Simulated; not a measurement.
System: LuIrPd₃, space group Pm-3m, 5 atoms in the cell.

```cif
data_structure
_symmetry_space_group_name_H-M 'P 1'
_symmetry_Int_Tables_number 1
_cell_length_a 4.2157
_cell_length_b 4.2157
_cell_length_c 4.2157
_cell_angle_alpha 90.000
_cell_angle_beta 90.000
_cell_angle_gamma 90.000
_cell_volume 74.92
loop_
_atom_site_label
_atom_site_type_symbol
_atom_site_fract_x
_atom_site_fract_y
_atom_site_fract_z
_atom_site_occupancy
Pd1 Pd 0.00000 0.50000 0.50000 1
Pd2 Pd 0.50000 0.00000 0.50000 1
Pd3 Pd 0.50000 0.50000 0.00000 1
Lu1 Lu 0.00000 0.00000 0.00000 1
Ir1 Ir 0.50000 0.50000 0.50000 1
```

Computed with an electronic-structure code: DFT with PBE, PAW plane waves, no spin polarisation, 8×8×8 k mesh, 420 eV cutoff, Fermi-Dirac smearing of 0.1 eV.

What does the calculation give for the electronic structure? The path is Γ–X–M–Γ–R–X–R–M.

A metal: 8 bands cross the Fermi level along this path. Bands cross the Fermi level on every line of the path. At X the nearest levels lie 0.07 eV below and 0.57 eV above the Fermi level.

The structure was built from a prototype or by substitution, so it need not be a known phase. The cell is at 116 GPa in this functional. Spin-orbit coupling is left out, which matters for Ir and Lu.

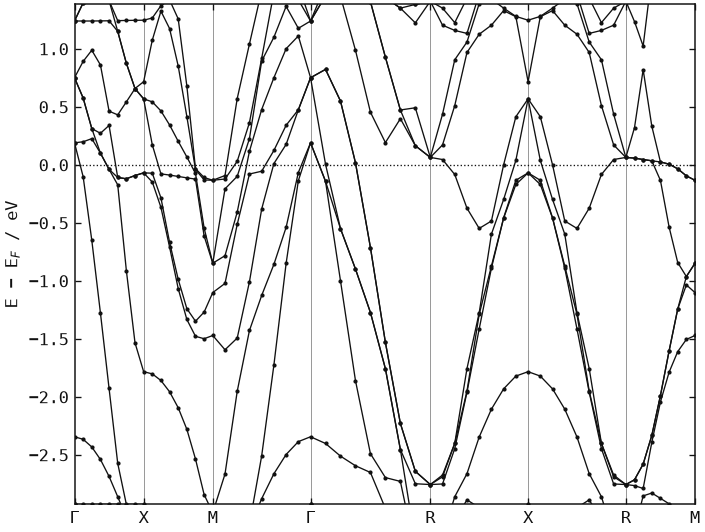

Band structure. Energies are counted from the Fermi level. The path runs straight from each named point to the next.

Time and hardware: the run behind this (5 atoms in its input) took 45 s on one thread (processor not recorded). The program was a development build.
